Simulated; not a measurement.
# Pd/BeO/Pd, plane by plane

A film of BeO between Pd on both sides, with empty space beyond the electrodes. The atoms were relaxed with PBE.

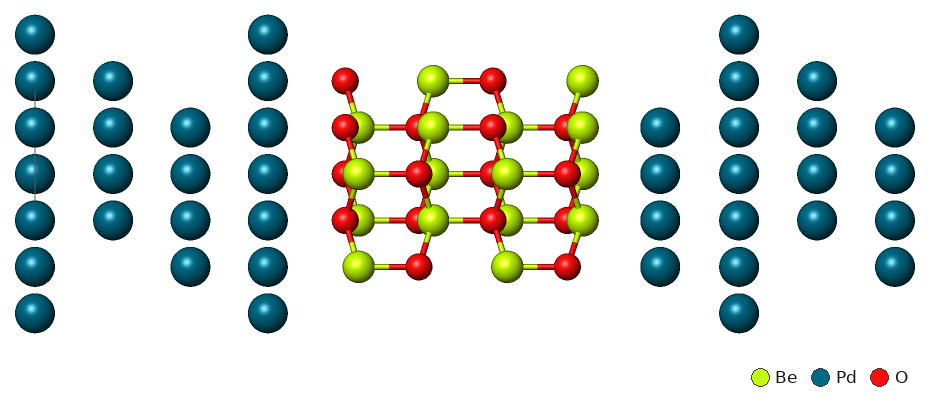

BeO has the wurtzite structure here. Left to right the picture shows four planes of Pd, eight planes that each hold Be or O, and four planes of Pd. From its first to its last plane the BeO film measures 7.02 Å. On both sides the electrode's nearest plane stands 2.29 Å away. To share one net in the plane, the materials are stretched (+) or compressed (−) along the interface: Pd by −1.4 % and BeO by +1.4 %.

| plane | atoms | distance to the next (Å) |
| --- | --- | --- |
| 1 | 1 Pd | 2.31 |
| 2 | 1 Pd | 2.29 |
| 3 | 1 Pd | 2.29 |
| 4 | 1 Pd | 2.29 |
| 5 | 1 O | 0.40 |
| 6 | 1 Be | 1.78 |
| 7 | 1 O | 0.42 |
| 8 | 1 Be | 1.77 |
| 9 | 1 O | 0.42 |
| 10 | 1 Be | 1.77 |
| 11 | 1 O | 0.45 |
| 12 | 1 Be | 2.30 |
| 13 | 1 Pd | 2.33 |
| 14 | 1 Pd | 2.31 |
| 15 | 1 Pd | 2.31 |
| 16 | 1 Pd |  |

Cost of the run (relaxation of atoms, PBE, BePd2O, 16 atoms, k-mesh 12×12×1, cutoff 420 eV): 98 s of wall time on 4 threads of Arm Neoverse V2, shared host.
